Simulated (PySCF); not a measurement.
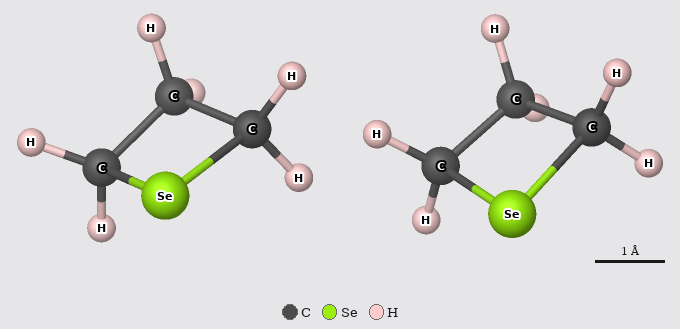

Two geometries of C₃H₆Se, drawn at one scale. One is the start of a relaxation, the other its converged end. Style: ball-and-stick. Shown from a free direction.

Computed with PBE0-D3(BJ)/def2-SVP geometry optimisation, gas phase (PySCF 2.14.0, density-fitted response routines). 

Which one is relaxed?

The left one is the relaxed one. The start comes from GFN2-xTB. The atom that moves furthest after the best rigid fit is the Se atom (0.32 Å). By element the largest moves are Se 0.32 Å, H 0.27 Å, C 0.07 Å. Near-neighbour distances that change, for instance: C–H 1.088 → 1.100 Å, C–Se 1.986 → 1.978 Å. Among the angles between lasting bonds that change: Se–C–H 111.9° → 114.6°, C–C–Se 93.7° → 91.3°, C–C–H 112.8° → 115.0°. The energy falls by 1.07 kcal/mol in 10 geometry steps. Largest force component: 0.44 eV/Å at the start, 0.0021 eV/Å at the end.

Timing: the PBE0-D3(BJ)/def2-SVP geometry optimisation behind this (10 atoms in its input) took 68 s of wall time on one thread (processor not recorded).
